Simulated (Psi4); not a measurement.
**CHS (thioformyl radical): U-wB97X-D/def2-SVP (density fitting with cc-pvtz-jkfit, sweep point 4)**

What is the vertical ionisation energy of CHS (thioformyl radical) at U-wB97X-D/def2-SVP (density fitting with cc-pvtz-jkfit, sweep point 4)? 

Program for the calculation: Psi4 1.11.

2 further runs of the same task are left out: 2 set aside as unsound or not needed.

## (1) The system as given

CHS: 3 atoms, total charge 0, spin state doublet. SMILES: `[CH]=S`. The shape is that of a GFN2-xTB optimisation.

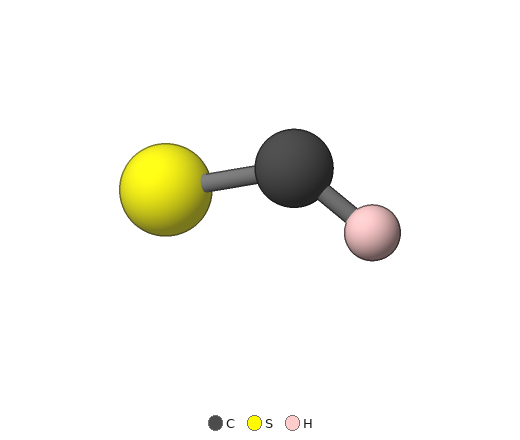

The structure, seen from a chosen angle (carbon dark grey, sulfur yellow, hydrogen pink).

## (2) The energy at U-wB97X-D/def2-SVP (density fitting with cc-pvtz-jkfit, sweep point 4)

chs.dat reads:

```
memory 1600 mb

molecule {
  0 2
  C     -0.30713719     0.69783806    -0.08673843
  S      2.13769599    -0.44091090     1.12336659
  H     -1.83055880    -0.25692716    -1.03662816
  units bohr
  symmetry c1
}

set {
  reference uks
  puream true
  scf_type df
  dft_radial_points 99
  dft_spherical_points 590
  df_basis_scf cc-pvtz-jkfit
  maxiter 150
}

e_tot, wfn = energy('wb97x-d/def2-SVP', return_wfn=True)
print_variables()
```

Launch:

```
$ psi4 -i chs.dat -o chs.out -n 1
```

chs.out, shortened:

```text
[...]
  Running in c1 symmetry.
[...]
  Nuclear repulsion =   38.964786257119300
[...]
  Multiplicity = 2
[...]
  Nalpha       = 12
  Nbeta        = 11
[...]
    Number of basis functions: 37
[...]
   @DF-UKS iter   1:  -436.58318219652500   -3.79345e-01   7.32524e-03 ADIIS/DIIS
[...]
   @DF-UKS iter  11:  -436.62910127202167   -2.66299e-08   7.39962e-07 DIIS
[...]
   @S^2 Observed:                7.570694997E-01
[...]
    Orbital Energies [Eh]
    ---------------------
    Alpha Occupied:
       1A    -89.034278     2A    -10.373898     3A     -8.087912
       4A     -6.039850     5A     -6.038534     6A     -6.036161
       7A     -0.916392     8A     -0.681890     9A     -0.521453
      10A     -0.437891    11A     -0.421030    12A     -0.286729
    Alpha Virtual:
      13A     -0.021087    14A      0.165467    15A      0.246344
      16A      0.376266    17A      0.507570    18A      0.536313
      19A      0.567293    20A      0.572566    21A      0.706433
      22A      0.716461    23A      0.727821    24A      0.741158
      25A      0.759933    26A      0.830275    27A      0.896748
[...]
  @DF-UKS Final Energy:  -436.62910127202167
   => Energetics <=
    Nuclear Repulsion Energy =             38.9647862571193002
    One-Electron Energy =                -678.3099010467099106
    Two-Electron Energy =                 225.3715450241133169
    DFT Exchange-Correlation Energy =     -22.6554550090193700
    Empirical Dispersion Energy =          -0.0000764975250285
    VV10 Nonlocal Energy =                  0.0000000000000000
    Total Energy =                       -436.6291012720217282
[...]
 Multipole Moments:
 ------------------------------------------------------------------------------------
     Multipole            Electronic (a.u.)      Nuclear  (a.u.)        Total (a.u.)
 ------------------------------------------------------------------------------------
 L = 1.  Multiply by 2.5417464519 to convert [e a0] to [Debye]
 Dipole X            :          1.4997451           -1.8188300           -0.3190849
 Dipole Y            :         -0.2627849           -0.0661343           -0.3289192
 Dipole Z            :         -0.0000000            0.0000000           -0.0000000
 Magnitude           :                                                    0.4582609
[...]
```

Wall time 5.7 s (1 thread of Intel Xeon Platinum 8488C (Sapphire Rapids), shared host); peak memory 0.38 GiB.

## (3) The singlet cation

input.inp reads:

```
memory 1.6 GB

molecule m {
  1 1
  C     -0.30713719     0.69783806    -0.08673843
  S      2.13769599    -0.44091090     1.12336659
  H     -1.83055880    -0.25692716    -1.03662816
  units bohr
  symmetry c1
}

set basis def2-SVP
set puream true
set scf_type df
set dft_radial_points 99
set dft_spherical_points 590
set df_basis_scf cc-pvtz-jkfit

energy("wb97x-d")
```

Launch:

```
$ psi4 input.inp input.out -n 1
```

input.out, shortened:

```text
[...]
  Running in c1 symmetry.
[...]
  Nuclear repulsion =   38.964786257119300
[...]
  Multiplicity = 1
[...]
  Nalpha       = 11
  Nbeta        = 11
[...]
    Number of basis functions: 37
[...]
   @DF-RKS iter   1:  -436.28696361869152   -8.31261e-02   4.20216e-03 DIIS/ADIIS
[...]
   @DF-RKS iter   9:  -436.30395457103367   -9.05203e-09   3.37291e-07 DIIS
[...]
    Orbital Energies [Eh]
    ---------------------
    Doubly Occupied:
       1A    -89.394526     2A    -10.722184     3A     -8.443149
       4A     -6.395944     5A     -6.392037     6A     -6.391031
       7A     -1.234318     8A     -0.978558     9A     -0.827338
      10A     -0.724495    11A     -0.721778
[...]
  @DF-RKS Final Energy:  -436.30395457103367
   => Energetics <=
    Nuclear Repulsion Energy =             38.9647862571193002
    One-Electron Energy =                -670.6556696147380308
    Two-Electron Energy =                 217.8314611540648968
    DFT Exchange-Correlation Energy =     -22.4444558699547478
    Empirical Dispersion Energy =          -0.0000764975250285
    VV10 Nonlocal Energy =                  0.0000000000000000
    Total Energy =                       -436.3039545710336711
[...]
 Multipole Moments:
 ------------------------------------------------------------------------------------
     Multipole            Electronic (a.u.)      Nuclear  (a.u.)        Total (a.u.)
 ------------------------------------------------------------------------------------
 L = 1.  Multiply by 2.5417464519 to convert [e a0] to [Debye]
 Dipole X            :          1.0270535           -1.8188300           -0.7917765
 Dipole Y            :         -0.0382772           -0.0661343           -0.1044115
 Dipole Z            :         -0.0000000            0.0000000           -0.0000000
 Magnitude           :                                                    0.7986312
[...]
```

Run time: 4.5 s. Hardware: 1 thread of Intel Xeon Platinum 8488C (Sapphire Rapids), shared host; peak memory 0.37 GiB.

## (4) Summary of results

At U-wB97X-D/def2-SVP (density fitting with cc-pvtz-jkfit, sweep point 4):

```
                                          quantity          value
                         doublet CHS: total energy  -436.62910 Eh
                        doublet CHS: dipole moment         1.16 D
   doublet CHS: HOMO energy (highest over α and β)       -7.80 eV
    doublet CHS: LUMO energy (lowest over α and β)       -0.57 eV
                    doublet CHS: dispersion energy   -0.20 kJ/mol
                                 doublet CHS: ⟨S²⟩          0.757
                      singlet cation: total energy  -436.30395 Eh
                       singlet cation: HOMO energy      -19.64 eV
                       singlet cation: LUMO energy       -9.81 eV
                     singlet cation: HOMO–LUMO gap        9.83 eV
                 singlet cation: dispersion energy   -0.20 kJ/mol
vertical ionisation energy (to the singlet cation)       8.848 eV
```

The vertical ionisation energy comes to 8.85 eV (204 kcal/mol). Only the singlet of the ionised species was computed; a triplet could lie lower.
